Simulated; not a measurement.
**MgSc2Br: from a guess to a relaxed structure**

Where does this trial cell of MgSc2Br go when cell and atoms are let free?

Program: an electronic-structure code. Level of theory: DFT PBE, scalar-relativistic, plane waves, PAW. These are calculated values, not measurements.

### Step 1. The starting structure

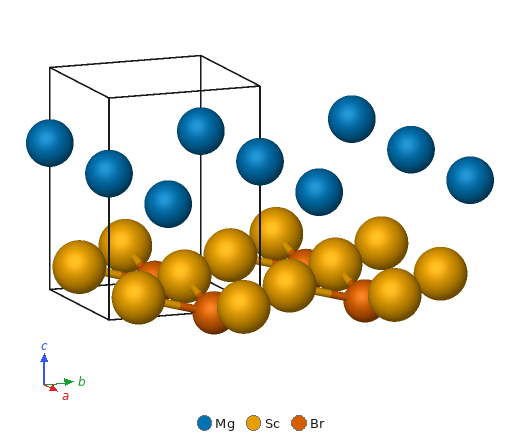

Start, viewed slightly off an axis; magnesium blue, scandium amber, bromine orange. 2×2×1 cells are drawn. Atoms on the faces are drawn again on the opposite ones.

Coordinates:

```cif
data_structure
_symmetry_space_group_name_H-M 'P 1'
_symmetry_Int_Tables_number 1
_cell_length_a 3.9927
_cell_length_b 3.9927
_cell_length_c 5.5796
_cell_angle_alpha 90.000
_cell_angle_beta 90.000
_cell_angle_gamma 90.000
_cell_volume 88.95
loop_
_atom_site_label
_atom_site_type_symbol
_atom_site_fract_x
_atom_site_fract_y
_atom_site_fract_z
_atom_site_occupancy
Mg1 Mg 0.00000 0.00000 0.65958 1
Sc1 Sc 0.50000 0.00000 0.16961 1
Sc2 Sc 0.00000 0.50000 0.16961 1
Br1 Br 0.50000 0.50000 0.07402 1
```

A structure generator made this guess: random cell by space group and Wyckoff sites (P4mm, No. 99). Its size is a rough estimate.

### Step 2. The guess as it stands, on a coarse mesh

The input, input.yaml:

```yaml
crystal:
  lattice:
    - [3.99269361, 0.0, 0.0]
    - [0.0, 3.99269361, 0.0]
    - [0.0, 0.0, 5.57955658]
  atoms:
    - { symbol: Mg, position: [0.0, 0.0, 0.6595755] }
    - { symbol: Sc, position: [0.5, 0.0, 0.1696064] }
    - { symbol: Sc, position: [0.0, 0.5, 0.1696064] }
    - { symbol: Br, position: [0.5, 0.5, 0.07402] }
basis:
  ecutwfc: 420
kpoints:
  mp_grid: { grid: [4, 4, 4] }
hamiltonian:
  xc: pbe
scf:
  occupations: { method: gaussian, width: 0.1 }
  lower_state_search: "off"
output:
  forces: true
  stress: true
  eigenvalues: true
```

On the command line:

```bash
> dft run input.yaml --threads 1 --pin off --max-ram 2560MiB --backend cpu --events-out ev --progress --plain --runs-dir out
```

The program printed (excerpt; [...] marks lines left out):

```text
Warning: RAYON_NUM_THREADS=1 ignored (pool sized by the plan → 1); use --threads N
[...]
Pseudopotentials: kind: paw
Pseudopotential: Mg, paw, valence charge 10, recommended cutoff 420 eV (normal), Mg.paw
Pseudopotential: Sc, paw, valence charge 11, recommended cutoff 420 eV (normal), Sc.paw
Pseudopotential: Br, paw, valence charge 7, recommended cutoff 420 eV (normal), Br.paw
Functional definition: PBE
[...]
Crystal: 4 atoms, lattice volume = 88.947 Å³
Basis set: ecut = 420 eV, 1739 PW (Γ), exchange–correlation on 54×54×80 points (8 copies of the dense FFT grid, shifted against one another)
Bands: 24, of which v1, the nominal top of the filled ones, is band 20 counted from 1 (19 counted from 0)
Symmetry: 8 space group operations
Space group: P4mm (ITA 99), of the structure as read, at distance tolerance 4.5e-5 Å
k-points: 18 of 64 (time reversal used)
[...]
SCF iter   1: F=—  HF=-8970.968015 eV  |F-HF|=—  |Δ(HF+E_count)|=         —  Δρ=1.46e-2  dr2=4.49e-1  ethr=1.77e-3  ⟨swp⟩=6.3  Hψ=2085  notcnv=0
[...]
SCF iter   8: F=-8970.808917 eV  HF=-8970.808917 eV  |F-HF|=2.80e-8  |Δ(HF+E_count)|=   3.23e-7  Δρ=8.97e-6  dr2=8.50e-8  ethr=2.56e-10  ⟨swp⟩=5.7  Hψ=2276  notcnv=0
[...]
SCF converged after 8 iterations
Free energy (F): -8970.808917 eV
[...]
E sigma→0 (E₀):  -8970.801450 eV
Entropy (-TS):   -0.014932 eV (-3.733 meV/atom)
Fermi energy:    9.006617 eV
[...]
--- Forces (eV/Å), atoms counted from 1 ---
  atom   1  Mg     0.00000000     0.00000000     0.01649236
  atom   2  Sc    -0.00000000     0.00000000     4.83565369
  atom   3  Sc     0.00000000     0.00000000     4.83565369
  atom   4  Br    -0.00000000     0.00000000    -9.68747512
[...]
--- Stress (GPa, compression-positive) ---
       70.546447       0.000000       0.000000
        0.000000      70.546447       0.000000
        0.000000       0.000000       6.188358
  P = ⅓ Tr σ = 49.0938 GPa (490.938 kbar)
--- Band table (eV; the first three rows and the last of 18) ---
  k-point 0: bands = ["-67.1407", "-40.1283", "-39.8248", "-33.9181", "-33.9181", "-33.8491", "-19.8626", "-19.8626", "-18.9165", "-18.5835", "-18.3158", "-18.3158", "-10.4933", "1.2983", "3.1948", "3.1948", "4.6388", "6.8271", "7.6033", "10.1349", "10.1349", "10.2804", "10.9430", "11.7004"]
[...]
```

Run time: 7.1 s. Hardware: 1 thread of Arm Neoverse N1, shared host; peak memory 0.31 GiB.

Read-out: pressure 49.1 GPa, largest force 9.69 eV/Å, gap on this mesh none (metal). A guess like this is first relaxed loosely on the coarse mesh.

### Step 3. Rough relaxation on the coarse mesh

input.yaml, as its differences from that of step 2:

```diff
@@ -23 +23,6 @@
   eigenvalues: true
+relax:
+  adjacent_minimum: "off"
+  f_tol: 0.04
+  max_steps: 70
+  cell: { stress_tol: 0.4 }
```

On the command line:

```bash
> dft run input.yaml --threads 1 --pin off --max-ram 2560MiB --backend cpu --events-out ev --progress --plain --runs-dir out
```

The program printed:

```text
Warning: RAYON_NUM_THREADS=1 ignored (pool sized by the plan → 1); use --threads N
Engine: dft, aarch64-unknown-linux-gnu
[... 5 set-up lines as earlier in the session ...]
  parameter kappa = 0.804
  parameter beta = 0.06672455060314922
  exchange = pbe_x(kappa = kappa, mu = beta*pi^2/3)
  correlation = pbe_c(beta = beta)
Crystal: 4 atoms, lattice volume = 88.947 Å³
Basis set: ecut = 420 eV, 1739 PW (Γ), exchange–correlation on 54×54×80 points (8 copies of the dense FFT grid, shifted against one another)
Bands: 24, of which v1, the nominal top of the filled ones, is band 20 counted from 1 (19 counted from 0)
[... 2 set-up lines as earlier in the session ...]
k-points: 18 of 64 (time reversal used)
Non-local potential: Mg, projectors of the file, l = 0: 3, l = 1: 2, l = 2: 1
Non-local potential: Sc, projectors of the file, l = 0: 3, l = 1: 2, l = 2: 3, l = 3: 1
Non-local potential: Br, projectors of the file, l = 0: 2, l = 1: 2, l = 2: 2
PAW form: soft (Blöchl's): semilocal exchange-correlation on the pseudo side does not see the compensation charge
PAW one-centre angular grid: Mg, 110 points (default); XC on 64 Gauss nodes
PAW one-centre angular grid: Sc, 590 points (default); XC on 64 Gauss nodes
PAW one-centre angular grid: Br, 110 points (default); XC on 64 Gauss nodes
Initial density: superposition of atomic densities (neutral atoms: chi_scale 0, normalization atom), corrected by the library's trained network
Initial wavefunctions: pseudopotential atomic-orbital guess
Functional: x = pbe(κ = 0.804, μ = 0.2195149727645171), c = pbe(β = 0.06672455060314922)
SCF iter   1: F=—  HF=-8970.968015 eV  |F-HF|=—  |Δ(HF+E_count)|=         —  Δρ=1.46e-2  dr2=4.49e-1  ethr=1.77e-3  ⟨swp⟩=6.3  Hψ=2085  notcnv=0
preconditioner: auto → Kerker (q_TF=auto, 2.378 Å⁻¹)  [metal: Δε(μ)=0.061 eV  Ē_g=5.574 eV  σ=0.100 eV  W_gap=0.33  n_scr=20 (ndim 8)  ℏωp=14.2 eV  f_vac=0.000  D(μ)=2.68/eV (n_scr^D=20)]
SCF iter   2: F=—  HF=-8970.868128 eV  |F-HF|=—  |Δ(HF+E_count)|=   9.99e-2  Δρ=8.61e-3  dr2=1.80e-1  ethr=1.15e-3  ⟨swp⟩=1.7  Hψ=601  notcnv=0  defer=3
SCF iter   3: F=—  HF=-8970.809901 eV  |F-HF|=—  |Δ(HF+E_count)|=   5.82e-2  Δρ=1.77e-3  dr2=4.21e-3  ethr=4.60e-4  ⟨swp⟩=2.0  Hψ=637  notcnv=0  defer=3
SCF iter   4: F=—  HF=-8970.808914 eV  |F-HF|=—  |Δ(HF+E_count)|=   9.86e-4  Δρ=6.16e-4  dr2=5.24e-4  ethr=1.08e-5  ⟨swp⟩=2.1  Hψ=826  notcnv=0  defer=2
SCF iter   5: F=—  HF=-8970.808836 eV  |F-HF|=—  |Δ(HF+E_count)|=   7.81e-5  Δρ=2.07e-4  dr2=8.56e-5  ethr=1.34e-6  ⟨swp⟩=2.8  Hψ=688  notcnv=0  defer=2
SCF iter   6: F=—  HF=-8970.808915 eV  |F-HF|=—  |Δ(HF+E_count)|=   7.87e-5  Δρ=7.47e-5  dr2=1.06e-5  ethr=2.20e-7  ⟨swp⟩=2.0  Hψ=527  notcnv=0  defer=2
SCF iter   7: F=—  HF=-8970.808916 eV  |F-HF|=—  |Δ(HF+E_count)|=   1.38e-6  Δρ=2.88e-5  dr2=1.25e-6  ethr=2.71e-8  ⟨swp⟩=2.3  Hψ=597  notcnv=0  defer=2
SCF iter   8: F=-8970.808917 eV  HF=-8970.808917 eV  |F-HF|=2.80e-8  |Δ(HF+E_count)|=   3.23e-7  Δρ=8.97e-6  dr2=8.51e-8  ethr=2.56e-10  ⟨swp⟩=5.7  Hψ=2287  notcnv=0
SCF 1 converged in 8 iterations: F = -8970.808917 eV  dr2 = 8.51e-8
relax step   1: F+E_penalty+E_count = -8970.80891670 eV  Δ(F+E_penalty+E_count) = +0.000e0 eV  max|allowed force component| = 9.688e0 eV/Å  Δτ_max = 0.0000 Å  P = +49.094 GPa  Ω = 88.947 Å³  (8 SCF iters, dr2 threshold 1.00e-7 eV, accepted)
Crystal: 4 atoms, lattice volume = 97.885 Å³
Basis set: ecut = 420 eV, 1867 PW (Γ), exchange–correlation on 54×54×80 points (8 copies of the dense FFT grid, shifted against one another)
Initial density: handed on by an earlier stage of this run
Initial wavefunctions: those handed on with the density
SCF iter   1: F=—  HF=-8975.885961 eV  |F-HF|=—  |Δ(HF+E_count)|=         —  Δρ=1.92e-2  dr2=1.22e0  ethr=3.10e-3  ⟨swp⟩=7.5  Hψ=2126  notcnv=0
preconditioner: auto → Kerker (q_TF=auto, 2.340 Å⁻¹)  [metal: Δε(μ)=0.047 eV  Ē_g=5.094 eV  σ=0.100 eV  W_gap=0.26  n_scr=20 (ndim 8)  ℏωp=13.5 eV  f_vac=0.000  D(μ)=4.78/eV (n_scr^D=36)]
SCF iter   2: F=—  HF=-8975.710000 eV  |F-HF|=—  |Δ(HF+E_count)|=   1.76e-1  Δρ=8.44e-3  dr2=3.18e-1  ethr=3.10e-3  ⟨swp⟩=2.0  Hψ=640  notcnv=0  defer=3
SCF iter   3: F=—  HF=-8975.645191 eV  |F-HF|=—  |Δ(HF+E_count)|=   6.48e-2  Δρ=3.17e-3  dr2=4.94e-2  ethr=8.15e-4  ⟨swp⟩=2.2  Hψ=573  notcnv=0  defer=3
SCF iter   4: F=—  HF=-8975.633687 eV  |F-HF|=—  |Δ(HF+E_count)|=   1.15e-2  Δρ=9.27e-4  dr2=2.41e-3  ethr=1.27e-4  ⟨swp⟩=2.1  Hψ=621  notcnv=0  defer=3
SCF iter   5: F=—  HF=-8975.633348 eV  |F-HF|=—  |Δ(HF+E_count)|=   3.38e-4  Δρ=3.04e-4  dr2=1.42e-4  ethr=6.19e-6  ⟨swp⟩=2.0  Hψ=692  notcnv=0  defer=3
SCF iter   6: F=—  HF=-8975.633422 eV  |F-HF|=—  |Δ(HF+E_count)|=   7.38e-5  Δρ=1.10e-4  dr2=1.86e-5  ethr=3.65e-7  ⟨swp⟩=2.6  Hψ=672  notcnv=0  defer=3
SCF iter   7: F=—  HF=-8975.633426 eV  |F-HF|=—  |Δ(HF+E_count)|=   3.96e-6  Δρ=3.54e-5  dr2=1.85e-6  ethr=4.76e-8  ⟨swp⟩=2.9  Hψ=726  notcnv=0  defer=3
SCF iter   8: F=-8975.633426 eV  HF=-8975.633426 eV  |F-HF|=1.21e-8  |Δ(HF+E_count)|=   1.68e-7  Δρ=1.14e-5  dr2=2.62e-7  ethr=1.03e-9  ⟨swp⟩=7.9  Hψ=2033  notcnv=0
SCF 2 converged in 8 iterations: F = -8975.633426 eV  dr2 = 2.62e-7
relax step   2: F+E_penalty+E_count = -8975.63342640 eV  Δ(F+E_penalty+E_count) = -4.825e0 eV  max|allowed force component| = 6.118e0 eV/Å  Δτ_max = 0.1830 Å  P = +22.182 GPa  Ω = 97.885 Å³  energy of the carried Pulay correction = -1.316e-3 eV  (8 SCF iters, dr2 threshold 4.00e-7 eV, accepted)
Crystal: 4 atoms, lattice volume = 102.307 Å³
Basis set: ecut = 420 eV, 2011 PW (Γ), exchange–correlation on 54×54×80 points (8 copies of the dense FFT grid, shifted against one another)
iter 1 solved again at ethr=9.13e-4 eV; its pass at ethr=3.10e-3 eV (dr2=3.56e-1 eV) is discarded
SCF iter   1: F=—  HF=-8977.705168 eV  |F-HF|=—  |Δ(HF+E_count)|=         —  Δρ=1.10e-2  dr2=3.54e-1  ethr=9.13e-4  ⟨swp⟩=1.0  Hψ=2479  notcnv=0
preconditioner: auto → Kerker (q_TF=auto, 2.323 Å⁻¹)  [metal: Δε(μ)=0.017 eV  Ē_g=4.784 eV  σ=0.100 eV  W_gap=0.10  n_scr=20 (ndim 8)  ℏωp=13.2 eV  f_vac=0.000  D(μ)=4.74/eV (n_scr^D=36)]
SCF iter   2: F=—  HF=-8977.648525 eV  |F-HF|=—  |Δ(HF+E_count)|=   5.66e-2  Δρ=6.15e-3  dr2=1.47e-1  ethr=9.08e-4  ⟨swp⟩=2.0  Hψ=496  notcnv=0
SCF iter   3: F=—  HF=-8977.612485 eV  |F-HF|=—  |Δ(HF+E_count)|=   3.60e-2  Δρ=1.22e-3  dr2=7.43e-3  ethr=3.76e-4  ⟨swp⟩=2.0  Hψ=578  notcnv=0
SCF iter   4: F=—  HF=-8977.611073 eV  |F-HF|=—  |Δ(HF+E_count)|=   1.41e-3  Δρ=4.72e-4  dr2=3.21e-4  ethr=1.90e-5  ⟨swp⟩=2.0  Hψ=691  notcnv=0
SCF iter   5: F=—  HF=-8977.611059 eV  |F-HF|=—  |Δ(HF+E_count)|=   1.39e-5  Δρ=1.11e-4  dr2=2.18e-5  ethr=8.22e-7  ⟨swp⟩=2.0  Hψ=643  notcnv=0
SCF iter   6: F=—  HF=-8977.611062 eV  |F-HF|=—  |Δ(HF+E_count)|=   2.56e-6  Δρ=3.25e-5  dr2=1.55e-6  ethr=5.58e-8  ⟨swp⟩=2.2  Hψ=574  notcnv=0
SCF iter   7: F=-8977.611062 eV  HF=-8977.611062 eV  |F-HF|=9.83e-9  |Δ(HF+E_count)|=   4.73e-7  Δρ=9.68e-6  dr2=1.11e-7  ethr=1.03e-9  ⟨swp⟩=7.7  Hψ=2014  notcnv=0
SCF 3 converged in 7 iterations: F = -8977.611062 eV  dr2 = 1.11e-7
relax step   3: F+E_penalty+E_count = -8977.61106198 eV  Δ(F+E_penalty+E_count) = -1.978e0 eV  max|allowed force component| = 3.597e0 eV/Å  Δτ_max = 0.1948 Å  P = +10.126 GPa  Ω = 102.307 Å³  energy of the carried Pulay correction = -1.918e-3 eV  (7 SCF iters, dr2 threshold 4.00e-7 eV, accepted)
[... 12 lines left out ...]
relax step   4: F+E_penalty+E_count = -8978.44170246 eV  Δ(F+E_penalty+E_count) = -8.306e-1 eV  max|allowed force component| = 1.486e0 eV/Å  Δτ_max = 0.1972 Å  P = +3.545 GPa  Ω = 105.362 Å³  energy of the carried Pulay correction = -2.316e-3 eV  (7 SCF iters, dr2 threshold 4.00e-7 eV, accepted)
[... 12 lines left out ...]
relax step   5: F+E_penalty+E_count = -8978.68287523 eV  Δ(F+E_penalty+E_count) = -2.412e-1 eV  max|allowed force component| = 6.478e-1 eV/Å  Δτ_max = 0.1590 Å  P = +0.507 GPa  Ω = 107.422 Å³  energy of the carried Pulay correction = -2.577e-3 eV  (7 SCF iters, dr2 threshold 4.00e-7 eV, accepted)
[... 11 lines left out ...]
relax step   6: F+E_penalty+E_count = -8978.78059150 eV  Δ(F+E_penalty+E_count) = -9.772e-2 eV  max|allowed force component| = 2.138e-1 eV/Å  Δτ_max = 0.1689 Å  P = -0.414 GPa  Ω = 105.426 Å³  energy of the carried Pulay correction = -2.324e-3 eV  (7 SCF iters, dr2 threshold 4.00e-7 eV, accepted)
[... 12 lines left out ...]
relax step   7: F+E_penalty+E_count = -8978.82870680 eV  Δ(F+E_penalty+E_count) = -4.812e-2 eV  max|allowed force component| = 5.853e-2 eV/Å  Δτ_max = 0.1953 Å  P = -0.630 GPa  Ω = 102.792 Å³  energy of the carried Pulay correction = -1.982e-3 eV  (7 SCF iters, dr2 threshold 4.00e-7 eV, accepted)
[... 11 lines left out ...]
relax step   8: F+E_penalty+E_count = -8978.83331388 eV  Δ(F+E_penalty+E_count) = -4.607e-3 eV  max|allowed force component| = 3.543e-2 eV/Å  Δτ_max = 0.0441 Å  P = +0.110 GPa  Ω = 99.985 Å³  energy of the carried Pulay correction = -1.606e-3 eV  (6 SCF iters, dr2 threshold 4.00e-7 eV, accepted)
Basis set: ecut = 420 eV, 1971 PW (Γ), exchange–correlation on 60×60×80 points (8 copies of the dense FFT grid, shifted against one another)
Initial wavefunctions: pseudopotential atomic-orbital guess (no wavefunctions were taken with the density)
iter 1 solved again at ethr=6.85e-7 eV; its pass at ethr=3.10e-3 eV (dr2=2.67e-4 eV) is discarded
SCF iter   1: F=—  HF=-8978.834491 eV  |F-HF|=—  |Δ(HF+E_count)|=         —  Δρ=1.26e-4  dr2=2.21e-6  ethr=6.85e-7  ⟨swp⟩=3.1  Hψ=3053  notcnv=0
preconditioner: auto → Kerker (q_TF=auto, 2.332 Å⁻¹)  [metal: Δε(μ)=0.023 eV  Ē_g=4.328 eV  σ=0.100 eV  W_gap=0.13  n_scr=20 (ndim 8)  ℏωp=13.4 eV  f_vac=0.000  D(μ)=6.82/eV (n_scr^D=82)]
SCF iter   2: F=—  HF=-8978.834392 eV  |F-HF|=—  |Δ(HF+E_count)|=   9.85e-5  Δρ=6.60e-5  dr2=6.45e-7  ethr=5.67e-9  ⟨swp⟩=2.3  Hψ=709  notcnv=0
SCF iter   3: F=—  HF=-8978.834397 eV  |F-HF|=—  |Δ(HF+E_count)|=   5.03e-6  Δρ=7.65e-6  dr2=3.91e-8  ethr=1.65e-9  ⟨swp⟩=2.7  Hψ=734  notcnv=0
SCF iter   4: F=—  HF=-8978.834397 eV  |F-HF|=—  |Δ(HF+E_count)|=   1.90e-8  Δρ=2.00e-6  dr2=6.65e-9  ethr=1.00e-10  ⟨swp⟩=2.7  Hψ=706  notcnv=0
SCF iter   5: F=-8978.834397 eV  HF=-8978.834397 eV  |F-HF|=1.58e-10  |Δ(HF+E_count)|=   1.94e-9  Δρ=7.45e-7  dr2=1.01e-9  ethr=6.56e-12  ⟨swp⟩=4.7  Hψ=1554  notcnv=0
SCF 9 converged in 5 iterations: F = -8978.834397 eV  dr2 = 1.01e-9
relax step   9: F+E_penalty+E_count = -8978.83439745 eV  Δ(F+E_penalty+E_count) = -1.084e-3 eV  max|allowed force component| = 3.545e-2 eV/Å  Δτ_max = 0.0000 Å  P = +0.106 GPa  Ω = 99.985 Å³  stress off target by 2.54e-1 GPa  SCF on the basis re-selected at this cell (its energy is not comparable with the rows above)  (5 SCF iters)
basis re-selected at this cell: Δ(F+E_penalty+E_count) = -1.084e-3 eV, ΔP = -0.005 GPa vs the last step (what re-selecting the basis moved, of the pressure what is left beyond the Pulay correction that the steps carried, after the strain that the cell walked since its last selection, with what the two solves' SCF thresholds leave and, on support functions, any second-order correction that the steps lacked; it is no measure of the basis error at this ecutwfc). The dense FFT grid was sized anew with the basis: this SCF ran on 30×30×40 points, the steps before it on 27×27×40, so part of this shift can come from that change (see relax.cell in the input reference). This SCF's stress stands 2.54e-1 GPa from its target on what of the cell is left free (relax.cell.stress_tol is 4.00e-1 GPa) and its largest allowed force component is 3.55e-2 eV/Å (relax.f_tol is 4.00e-2 eV/Å): within both
SCF converged after 5 iterations
Free energy (F): -8978.834397 eV
Harris-Foulkes:  -8978.834397 eV  (|F-HF|=1.58e-10)
Internal energy: -8978.800295 eV  (E = F + TS)
E sigma→0 (E₀):  -8978.817346 eV
Entropy (-TS):   -0.034103 eV (-8.526 meV/atom)
Fermi energy:    8.091289 eV
--- Per-component energies (eV) ---
  E_band       = -714.703852
  E_kinetic    = 730.226100
  E_local      = -3695.617945  (includes V_loc(G=0)·N_el)
  E_nonlocal   = 336.223002
  E_hartree    = 1293.516469
  E_xc         = -500.450775
  E_vxc        = -397.255016  (∫ρ·V_xc dr)
  E_paw        = -4452.198583  (= ΣΔE_a)
  E_vpaw       = -275.312505  (= ΣTr[D̂ρ^β])
  E_aug_tail   = 0.000018  (compensation charges beyond the density's cutoff)
  E_ewald      = -2690.498581
  E_smearing   = -0.034103  (= −TS)
  E_closure    = 0.000000  (closes the sum)
  Σ components = -8978.834397   (vs F -8978.834397, Δ=0.00e0)
--- Forces (eV/Å), atoms counted from 1 ---
  atom   1  Mg     0.00000000    -0.00000000     0.02573224
  atom   2  Sc    -0.00000000     0.00000000    -0.03058365
  atom   3  Sc    -0.00000000    -0.00000000    -0.03058365
  atom   4  Br     0.00000000     0.00000000     0.03545770
  max |Σ_I F_I| component: 2.26e-5 eV/Å
--- Stress (GPa, compression-positive) ---
        0.031609      -0.000000       0.000000
       -0.000000       0.031609       0.000000
        0.000000       0.000000       0.253605
  P = ⅓ Tr σ = 0.1056 GPa (1.056 kbar)
--- Band table (eV; the first three rows and the last of 18) ---
  k-point 0: bands = ["-68.2858", "-41.7280", "-41.6275", "-35.0789", "-35.0789", "-34.9699", "-20.4906", "-20.4778", "-20.4778", "-20.3850", "-20.0856", "-20.0856", "-9.2651", "2.1528", "2.6962", "2.6962", "3.9095", "6.6224", "7.5546", "7.7364", "8.6775", "8.6775", "8.7861", "9.5122"]
  k-point 1: bands = ["-68.2858", "-41.7280", "-41.6275", "-35.0789", "-35.0789", "-34.9699", "-20.4913", "-20.4778", "-20.4778", "-20.3852", "-20.0856", "-20.0856", "-9.2549", "1.7898", "2.6681", "2.6681", "4.5205", "6.6846", "7.2951", "7.7467", "8.9132", "8.9132", "9.1225", "9.1745"]
  k-point 2: bands = ["-68.2858", "-41.7280", "-41.6275", "-35.0789", "-35.0789", "-34.9699", "-20.4920", "-20.4778", "-20.4778", "-20.3853", "-20.0856", "-20.0856", "-9.2446", "1.5272", "2.6406", "2.6406", "5.4901", "5.8122", "7.5745", "7.7570", "8.9741", "9.1893", "9.1893", "9.7133"]
  k-point 17: bands = ["-68.2858", "-41.6768", "-41.6768", "-35.0793", "-35.0793", "-34.9698", "-20.5919", "-20.4784", "-20.4344", "-20.4344", "-20.1011", "-20.0055", "-9.0836", "1.7718", "1.7718", "2.5140", "5.6112", "7.2139", "7.2139", "7.7099", "8.1019", "9.0261", "9.0261", "10.1764"]
--- Relaxed structure (8 steps of the walk, 8 accepted, 1 SCFs on fresh bases) ---
  F+E_penalty+E_count = -8978.83439745 eV   max|allowed force component| = 3.545e-2 eV/Å   (the final SCF, on the basis selected at the relaxed cell)
  cell:  # Å, volume = 99.9850 Å³
    - [4.265808538119576, 1.2919841385945394e-33, 1.2919841385945394e-33]
    - [1.2919841385945394e-33, 4.265808538119576, 0.0]
    - [1.805472522032762e-33, 0.0, 5.494551987022696]
  atoms:
    - { symbol: Mg, position: [3.3388603373964875e-34, -4.941655285889308e-83, 0.7249585751341017] }
    - { symbol: Sc, position: [0.49999999999999994, 3.050848068497929e-68, 0.2379990555224122] }
    - { symbol: Sc, position: [1.2835393125476792e-33, 0.49999999999999994, 0.2379990555224122] }
    - { symbol: Br, position: [0.49999999999999994, 0.49999999999999994, -0.128148386178926] }
```

Run time: 70 s. Hardware: 1 thread of Arm Neoverse N1, shared host; peak memory 0.34 GiB.

Step by step:

```csv
step,energy from step 1 (eV/cell),largest force component (eV/Å),pressure (GPa),volume (Å³)
1,0.0000,9.6876,49.09,88.95
2,-4.8245,6.1179,22.18,97.89
3,-6.8021,3.5975,10.13,102.31
4,-7.6328,1.4857,3.54,105.36
5,-7.8740,0.6478,0.51,107.42
6,-7.9717,0.2138,-0.41,105.43
7,-8.0198,0.0585,-0.63,102.79
8,-8.0244,0.0354,0.11,99.99
9,-8.0255,0.0355,0.11,99.99
```

Step 1 is the start. Step 9 repeats the geometry before it on a plane-wave basis chosen anew for that cell, so its energy need not be comparable with the rows above.

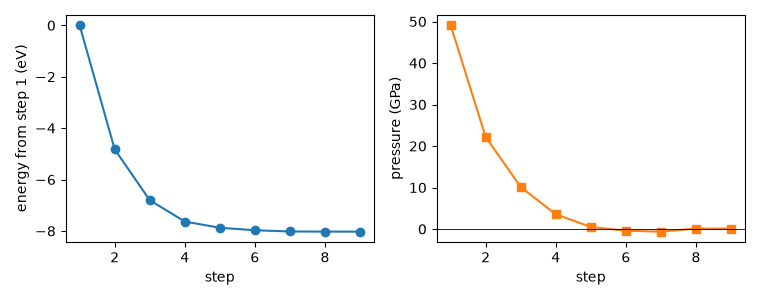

Energy and pressure along the relaxation.

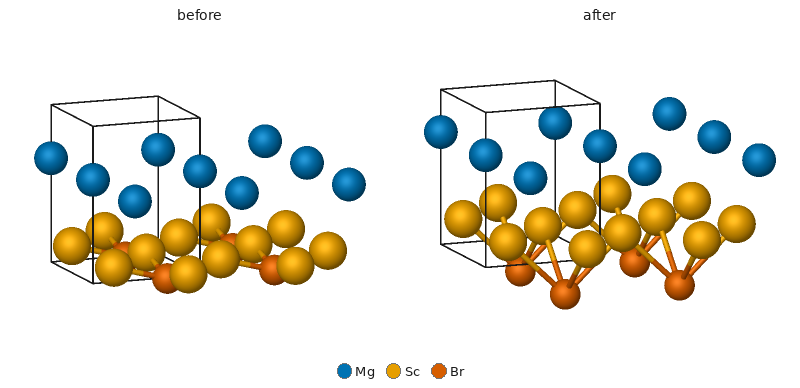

Before and after, at one scale.

|  | before | after | change |
| --- | --- | --- | --- |
| a (Å) | 3.993 | 4.266 | +6.8 % |
| b (Å) | 3.993 | 4.266 | +6.8 % |
| c (Å) | 5.580 | 5.495 | -1.5 % |
| volume (Å³/atom) | 22.24 | 25.00 | +12.4 % |
| shortest distance (Å) | 2.066 | 2.932 | +41.9 % |
| space group (0.01 Å) | P4mm | P4mm | same |

Forces and stress were held to the start's 8 operations: a distortion of lower symmetry was not tested.

(Part 1 of 2 ends here.)
